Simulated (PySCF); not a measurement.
## Single-point calculation of CH₇NOSi

The run: single-point calculation of CH₇NOSi. Method and program: CCSD/cc-pVDZ, RHF (PySCF 2.14.0).

The geometry comes from this level: PBE0-D4/def2-TZVP.

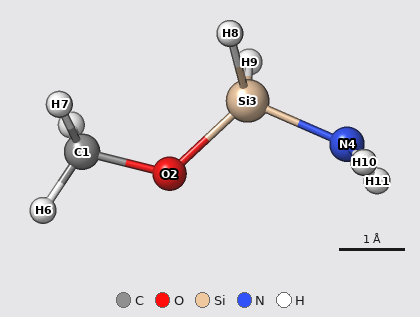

The input geometry (ball-and-stick view, seen at a tilt; atoms are numbered from 1 in the order of the input). Bond lengths as drawn: C–H 1.09 to 1.10 Å, C–O 1.41 Å, H–N 1.01 Å, H–Si 1.49 Å, N–Si 1.70 Å and O–Si 1.65 Å.

## Input (calc.py)
```python
# CO[SiH2]N
from pyscf import gto, scf, cc

mol = gto.M(
    atom='''
C     -1.238338     3.235022     0.945241
O     -1.153867     0.961304    -0.429157
Si     1.008736    -1.214527     0.102612
N      0.651389    -3.792491    -1.783335
H      0.488305     4.351850     0.684648
H     -2.837424     4.348638     0.269097
H     -1.494206     2.894682     2.974051
H      0.797275    -2.040715     2.782244
H      3.542481    -0.103935    -0.400811
H     -0.762316    -5.028750    -1.480222
H      1.121741    -3.718981    -3.625251
''',
    basis='cc-pvdz',
    spin=0,
    unit='bohr',
    verbose=4,
    max_memory=1860,
)

mf = scf.RHF(mol)
mf.conv_tol = 1e-10
mf.kernel()
if not mf.converged:
    mf = mf.newton().run(mf.mo_coeff, mf.mo_occ)

mycc = cc.CCSD(mf, frozen=8)
mycc.kernel()
energy = mycc.e_tot
print('Final energy', energy)
mf.analyze()
```

Launched with:
```bash
OMP_NUM_THREADS=1 python calc.py
```

## Log
```
PySCF version 2.14.0

[INPUT] num. atoms = 11
[INPUT] num. electrons = 42
[INPUT] charge = 0
[INPUT] spin (= nelec alpha-beta = 2S) = 0
[INPUT] symmetry False subgroup None
[INPUT] Mole.unit = bohr
[INPUT] Symbol           X                Y                Z      unit          X                Y                Z       unit  Magmom
[INPUT]  1 C     -0.655300249016   1.711899919225   0.500199996027 AA   -1.238338000000   3.235022000000   0.945241000000 Bohr   0.0
[INPUT]  2 O     -0.610600120833   0.508700169566  -0.227100104307 AA   -1.153867000000   0.961304000000  -0.429157000000 Bohr   0.0
[INPUT]  3 Si     0.533800103035  -0.642700010447   0.054299931967 AA    1.008736000000  -1.214527000000   0.102612000000 Bohr   0.0
[INPUT]  4 N      0.344700214244  -2.006899809819  -0.943700241436 AA    0.651389000000  -3.792491000000  -1.783335000000 Bohr   0.0
[INPUT]  5 H      0.258399877978   2.302899845342   0.362300119102 AA    0.488305000000   4.351850000000   0.684648000000 Bohr   0.0
[INPUT]  6 H     -1.501500118517   2.301200128141   0.142399999927 AA   -2.837424000000   4.348638000000   0.269097000000 Bohr   0.0
[INPUT]  7 H     -0.790699763620   1.531799747260   1.573800013314 AA   -1.494206000000   2.894682000000   2.974051000000 Bohr   0.0
[INPUT]  8 H      0.421899760836  -1.079899871983   1.472300120019 AA    0.797275000000  -2.040715000000   2.782244000000 Bohr   0.0
[INPUT]  9 H      1.874600215317  -0.055000033417  -0.212100047086 AA    3.542481000000  -0.103935000000  -0.400811000000 Bohr   0.0
[INPUT] 10 H     -0.403400254720  -2.661099899414  -0.783299749502 AA   -0.762316000000  -5.028750000000  -1.480222000000 Bohr   0.0
[INPUT] 11 H      0.593599773755  -1.967999993044  -1.918400213065 AA    1.121741000000  -3.718981000000  -3.625251000000 Bohr   0.0

nuclear repulsion = 180.915579956807
number of shells = 41
number of NR pGTOs = 168
number of NR cGTOs = 95
basis = cc-pvdz
ecp = {}

******** <class 'pyscf.scf.hf.RHF'> ********
method = RHF
initial guess = minao
damping factor = 0
level_shift factor = 0
DIIS = <class 'pyscf.scf.diis.CDIIS'>
diis_start_cycle = 1
diis_space = 8
diis_damp = 0
SCF conv_tol = 1e-10
SCF conv_tol_grad = None
SCF max_cycles = 50
direct_scf = True
direct_scf_tol = 1e-13
Set gradient conv threshold to 1e-05
Initial guess from minao.
init E= -460.56662636738
  HOMO = -0.31906754808269  LUMO = 0.0920688763727  gap/eV = 11.18759
cycle= 1 E= -460.168406758633  delta_E= 0.398  |g|= 0.557  |ddm|= 2.63
  HOMO = -0.374374228891423  LUMO = 0.165443550258136  gap/eV = 14.68919
cycle= 2 E= -460.225546370621  delta_E= -0.0571  |g|= 0.313  |ddm|= 0.558
  HOMO = -0.417082694853032  LUMO = 0.169365556612112  gap/eV = 15.95807
cycle= 3 E= -460.244001286089  delta_E= -0.0185  |g|= 0.0543  |ddm|= 0.223
  HOMO = -0.414447001048291  LUMO = 0.173993582303518  gap/eV = 16.01228
cycle= 4 E= -460.24485593823  delta_E= -0.000855  |g|= 0.0107  |ddm|= 0.0573
  HOMO = -0.412452888521594  LUMO = 0.174125308582837  gap/eV = 15.96161
cycle= 5 E= -460.244891462947  delta_E= -3.55e-05  |g|= 0.00278  |ddm|= 0.013
  HOMO = -0.413440059699321  LUMO = 0.173928783179123  gap/eV = 15.98312
cycle= 6 E= -460.244894164246  delta_E= -2.7e-06  |g|= 0.000739  |ddm|= 0.00352
  HOMO = -0.413314468148574  LUMO = 0.173973633598357  gap/eV = 15.98092
cycle= 7 E= -460.244894440417  delta_E= -2.76e-07  |g|= 0.00023  |ddm|= 0.00122
  HOMO = -0.413385852332502  LUMO = 0.173963362923034  gap/eV = 15.98259
cycle= 8 E= -460.244894474946  delta_E= -3.45e-08  |g|= 7.92e-05  |ddm|= 0.000458
  HOMO = -0.413384353087246  LUMO = 0.173964128819808  gap/eV = 15.98257
cycle= 9 E= -460.244894479287  delta_E= -4.34e-09  |g|= 1.59e-05  |ddm|= 0.000184
  HOMO = -0.413385274672883  LUMO = 0.173964687579416  gap/eV = 15.98261
cycle= 10 E= -460.244894479484  delta_E= -1.98e-10  |g|= 3.79e-06  |ddm|= 3.98e-05
  HOMO = -0.413385744274414  LUMO = 0.173964543900484  gap/eV = 15.98262
cycle= 11 E= -460.244894479495  delta_E= -1.05e-11  |g|= 9.31e-07  |ddm|= 1.04e-05
  HOMO = -0.41338571265634  LUMO = 0.173964567737219  gap/eV = 15.98262
Extra cycle  E= -460.244894479497  delta_E= -1.82e-12  |g|= 3.95e-07  |ddm|= 1.65e-06
converged SCF energy = -460.244894479497

******** <class 'pyscf.cc.ccsd.CCSD'> ********
CC2 = 0
CCSD nocc = 13, nmo = 87
frozen orbitals 8
max_cycle = 50
direct = 0
conv_tol = 1e-07
conv_tol_normt = 1e-05
diis_space = 6
diis_start_cycle = 0
diis_start_energy_diff = 1e+09
Init t2, MP2 energy = -460.845908982527  E_corr(MP2) -0.601014503030412
Init E_corr(CCSD) = -0.601014503030503
cycle = 1  E_corr(CCSD) = -0.628237136358392  dE = -0.0272226333  norm(t1,t2) = 0.0601423
cycle = 2  E_corr(CCSD) = -0.643537336515272  dE = -0.0153002002  norm(t1,t2) = 0.0179288
cycle = 3  E_corr(CCSD) = -0.646034747133231  dE = -0.00249741062  norm(t1,t2) = 0.00854507
cycle = 4  E_corr(CCSD) = -0.648196483936912  dE = -0.0021617368  norm(t1,t2) = 0.00310583
cycle = 5  E_corr(CCSD) = -0.648151284602139  dE = 4.51993348e-05  norm(t1,t2) = 0.000848113
cycle = 6  E_corr(CCSD) = -0.64808873815169  dE = 6.25464504e-05  norm(t1,t2) = 0.000270733
cycle = 7  E_corr(CCSD) = -0.648087894969823  dE = 8.43181867e-07  norm(t1,t2) = 8.73428e-05
cycle = 8  E_corr(CCSD) = -0.648092128958407  dE = -4.23398858e-06  norm(t1,t2) = 2.68704e-05
cycle = 9  E_corr(CCSD) = -0.64809107847311  dE = 1.0504853e-06  norm(t1,t2) = 1.07004e-05
cycle = 10  E_corr(CCSD) = -0.648091058547225  dE = 1.99258841e-08  norm(t1,t2) = 3.84029e-06
```

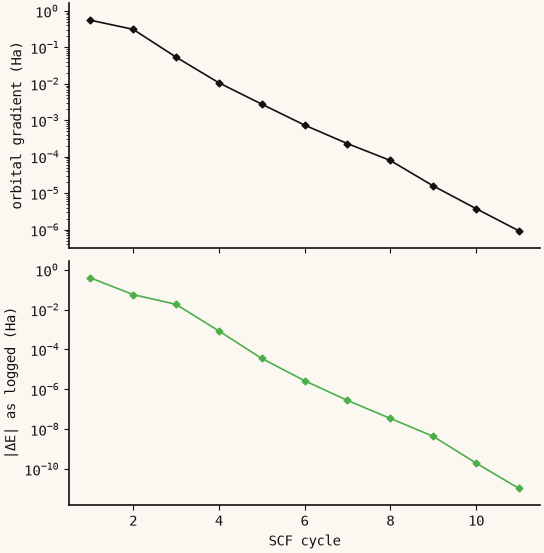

Convergence of the self-consistent field: orbital gradient and size of the energy change against the SCF cycle. The residual falls at every step.

```
CCSD converged
E(CCSD) = -460.8929855380439  E_corr = -0.6480910585472255
Final energy -460.8929855380439
**** SCF Summaries ****
Total Energy =                        -460.244894479496679
Nuclear Repulsion Energy =             180.915579956806567
One-electron Energy =                 -994.235696287694623
Two-electron Energy =                  353.075221851391291
Two-electron Coulomb Energy =          396.133549471309323
DFT Exchange-Correlation Energy =      -43.058327619918032
HOMO-LUMO gap [eV] =                    15.982615208744367
**** MO energy ****
MO #1   energy= -68.8052869657093  occ= 2
MO #2   energy= -20.538978912621   occ= 2
MO #3   energy= -15.5356971816818  occ= 2
MO #4   energy= -11.2812034646888  occ= 2
MO #5   energy= -6.14862063979912  occ= 2
MO #6   energy= -4.25611576821853  occ= 2
MO #7   energy= -4.25526815591179  occ= 2
MO #8   energy= -4.25466183960643  occ= 2
MO #9   energy= -1.34646759309958  occ= 2
MO #10  energy= -1.13387957649877  occ= 2
MO #11  energy= -0.923994664899481 occ= 2
MO #12  energy= -0.72618390958009  occ= 2
MO #13  energy= -0.657217658781954 occ= 2
MO #14  energy= -0.628638741424005 occ= 2
MO #15  energy= -0.624481385181249 occ= 2
MO #16  energy= -0.609032329273611 occ= 2
MO #17  energy= -0.530927589157677 occ= 2
MO #18  energy= -0.487356764167745 occ= 2
MO #19  energy= -0.460825669184495 occ= 2
MO #20  energy= -0.424401216554062 occ= 2
MO #21  energy= -0.41338571265634  occ= 2
MO #22  energy= 0.173964567737219  occ= 0
MO #23  energy= 0.188408410758149  occ= 0
MO #24  energy= 0.232784874992245  occ= 0
MO #25  energy= 0.239767866960666  occ= 0
MO #26  energy= 0.253433723464434  occ= 0
MO #27  energy= 0.255371031782843  occ= 0
MO #28  energy= 0.267697339556829  occ= 0
MO #29  energy= 0.271297450241686  occ= 0
MO #30  energy= 0.299098234843302  occ= 0
MO #31  energy= 0.353126717147247  occ= 0
MO #32  energy= 0.442830647383732  occ= 0
MO #33  energy= 0.491382846788189  occ= 0
MO #34  energy= 0.535780883278043  occ= 0
MO #35  energy= 0.556628731826801  occ= 0
MO #36  energy= 0.581348865992116  occ= 0
MO #37  energy= 0.612609380484143  occ= 0
MO #38  energy= 0.618330416389206  occ= 0
MO #39  energy= 0.675891096701522  occ= 0
MO #40  energy= 0.692285745457226  occ= 0
MO #41  energy= 0.716594103574369  occ= 0
MO #42  energy= 0.801663370079693  occ= 0
MO #43  energy= 0.857035272022454  occ= 0
MO #44  energy= 0.862584835937864  occ= 0
MO #45  energy= 0.876199565772774  occ= 0
MO #46  energy= 0.927023470386445  occ= 0
MO #47  energy= 0.938550059540224  occ= 0
MO #48  energy= 0.956905330021688  occ= 0
MO #49  energy= 1.00464116320433   occ= 0
MO #50  energy= 1.06991052267046   occ= 0
MO #51  energy= 1.10556685665659   occ= 0
MO #52  energy= 1.18393946358312   occ= 0
MO #53  energy= 1.2108787192561    occ= 0
MO #54  energy= 1.24078200043585   occ= 0
MO #55  energy= 1.2436196803774    occ= 0
MO #56  energy= 1.31404859336697   occ= 0
MO #57  energy= 1.41173258382214   occ= 0
MO #58  energy= 1.43991933435371   occ= 0
MO #59  energy= 1.45749717416433   occ= 0
MO #60  energy= 1.51872520273282   occ= 0
MO #61  energy= 1.64853197777163   occ= 0
MO #62  energy= 1.67474659550676   occ= 0
MO #63  energy= 1.6783003887894    occ= 0
MO #64  energy= 1.75038944928303   occ= 0
MO #65  energy= 1.77231129493393   occ= 0
MO #66  energy= 1.8096774737125    occ= 0
MO #67  energy= 1.87683639803168   occ= 0
MO #68  energy= 1.88133458627954   occ= 0
MO #69  energy= 1.915333115152     occ= 0
MO #70  energy= 1.91791754287706   occ= 0
MO #71  energy= 1.95668578045167   occ= 0
MO #72  energy= 1.96287310384739   occ= 0
MO #73  energy= 2.00697459600362   occ= 0
MO #74  energy= 2.05672844046936   occ= 0
MO #75  energy= 2.12402924031093   occ= 0
MO #76  energy= 2.22675288747794   occ= 0
MO #77  energy= 2.25806488679756   occ= 0
MO #78  energy= 2.32877293662253   occ= 0
MO #79  energy= 2.35825936658297   occ= 0
MO #80  energy= 2.36195352423217   occ= 0
MO #81  energy= 2.37929772751986   occ= 0
MO #82  energy= 2.45033495377942   occ= 0
MO #83  energy= 2.61333548470601   occ= 0
MO #84  energy= 2.62432051646534   occ= 0
MO #85  energy= 2.74042104607826   occ= 0
MO #86  energy= 2.74191479128454   occ= 0
MO #87  energy= 2.77152554627988   occ= 0
MO #88  energy= 2.80518235149806   occ= 0
MO #89  energy= 3.13726302288468   occ= 0
MO #90  energy= 3.13936706642751   occ= 0
MO #91  energy= 3.24277316799903   occ= 0
MO #92  energy= 3.29674770027491   occ= 0
MO #93  energy= 3.37918775459524   occ= 0
MO #94  energy= 3.5317800920248    occ= 0
MO #95  energy= 3.5980023734877    occ= 0
 ** Mulliken pop on meta-lowdin orthogonal AOs  **
 ** Mulliken pop  **
pop of  0 C 1s            1.99999
pop of  0 C 2s            0.99623
pop of  0 C 3s            0.00435
pop of  0 C 2px           1.10490
pop of  0 C 2py           0.84825
pop of  0 C 2pz           1.00586
pop of  0 C 3px           0.00436
pop of  0 C 3py           0.00539
pop of  0 C 3pz           0.00606
pop of  0 C 3dxy          0.00360
pop of  0 C 3dyz          0.00343
pop of  0 C 3dz^2         0.00357
pop of  0 C 3dxz          0.00082
pop of  0 C 3dx2-y2       0.00287
pop of  1 O 1s            1.99999
pop of  1 O 2s            1.62460
pop of  1 O 3s            0.00269
pop of  1 O 2px           1.81050
pop of  1 O 2py           1.47132
pop of  1 O 2pz           1.77610
pop of  1 O 3px           0.00558
pop of  1 O 3py           0.00235
pop of  1 O 3pz           0.00532
pop of  1 O 3dxy          0.00155
pop of  1 O 3dyz          0.00166
pop of  1 O 3dz^2         0.00090
pop of  1 O 3dxz          0.00126
pop of  1 O 3dx2-y2       0.00102
pop of  2 Si 1s           2.00000
pop of  2 Si 2s           1.99990
pop of  2 Si 3s           0.90775
pop of  2 Si 4s           0.00700
pop of  2 Si 2px          1.99999
pop of  2 Si 2py          1.99999
pop of  2 Si 2pz          2.00000
pop of  2 Si 3px          0.64803
pop of  2 Si 3py          0.53445
pop of  2 Si 3pz          0.69817
pop of  2 Si 4px          0.01291
pop of  2 Si 4py          0.01070
pop of  2 Si 4pz          0.01112
pop of  2 Si 3dxy         0.01410
pop of  2 Si 3dyz         0.01327
pop of  2 Si 3dz^2        0.01432
pop of  2 Si 3dxz         0.00650
pop of  2 Si 3dx2-y2      0.01466
pop of  3 N 1s            1.99999
pop of  3 N 2s            1.31905
pop of  3 N 3s            0.00204
pop of  3 N 2px           1.56217
pop of  3 N 2py           1.48641
pop of  3 N 2pz           1.32476
pop of  3 N 3px           0.01195
pop of  3 N 3py           0.00801
pop of  3 N 3pz           0.00315
pop of  3 N 3dxy          0.00183
pop of  3 N 3dyz          0.00153
pop of  3 N 3dz^2         0.00210
pop of  3 N 3dxz          0.00036
pop of  3 N 3dx2-y2       0.00118
pop of  4 H 1s            0.91820
pop of  4 H 2s            0.00853
pop of  4 H 2px           0.00148
pop of  4 H 2py           0.00075
pop of  4 H 2pz           0.00012
pop of  5 H 1s            0.89476
pop of  5 H 2s            0.01000
pop of  5 H 2px           0.00132
pop of  5 H 2py           0.00060
pop of  5 H 2pz           0.00034
pop of  6 H 1s            0.91829
pop of  6 H 2s            0.00851
pop of  6 H 2px           0.00012
pop of  6 H 2py           0.00015
pop of  6 H 2pz           0.00208
pop of  7 H 1s            1.17067
pop of  7 H 2s            0.00280
pop of  7 H 2px           0.00021
pop of  7 H 2py           0.00063
pop of  7 H 2pz           0.00513
pop of  8 H 1s            1.17040
pop of  8 H 2s            0.00280
pop of  8 H 2px           0.00447
pop of  8 H 2py           0.00111
pop of  8 H 2pz           0.00039
pop of  9 H 1s            0.76851
pop of  9 H 2s            0.00976
pop of  9 H 2px           0.00188
pop of  9 H 2py           0.00176
pop of  9 H 2pz           0.00025
pop of  10 H 1s           0.76839
pop of  10 H 2s           0.00976
pop of  10 H 2px          0.00113
pop of  10 H 2py          0.00070
pop of  10 H 2pz          0.00207
 ** Mulliken atomic charges  **
charge of    0C =      0.01032
charge of    1O =     -0.70486
charge of    2Si =      1.10714
charge of    3N =     -0.72453
charge of    4H =      0.07092
charge of    5H =      0.09298
charge of    6H =      0.07086
charge of    7H =     -0.17943
charge of    8H =     -0.17917
charge of    9H =      0.21783
charge of   10H =      0.21794
Dipole moment(X, Y, Z, Debye): -0.28897,  0.11328, -0.15927
```

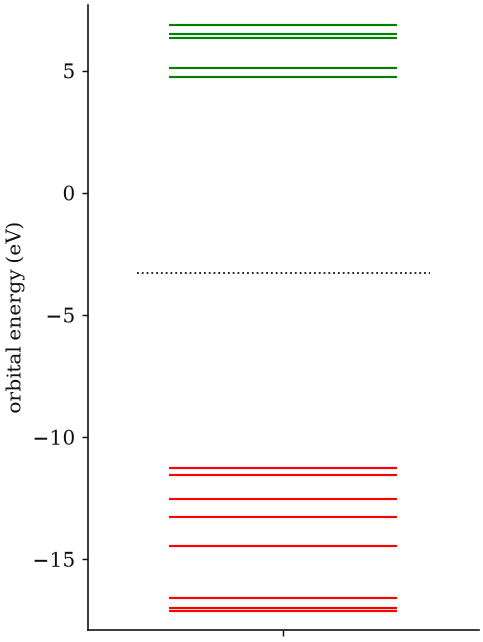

Orbital energies near the frontier (SCF reference); the dotted line parts filled from empty levels, and levels within 0.02 eV of each other stand side by side. Highest filled −11.25 eV, lowest empty 4.73 eV, 15.98 eV apart.

## Results in brief

| quantity | value |
| --- | --- |
| outcome | converged |
| total energy | −460.892986 hartree |
| SCF energy | −460.244894 hartree |
| correlation energy | −0.648091 hartree |
| basis functions | 95 |
| T1 diagnostic | 0.011 |
| HOMO of the SCF reference | −11.25 eV |
| LUMO of the SCF reference | 4.73 eV |
| hardware | 1 thread of Arm Neoverse V1, 24 GiB of memory available, shared host |
| wall time | 25 s |
| peak memory | 0.55 GiB |
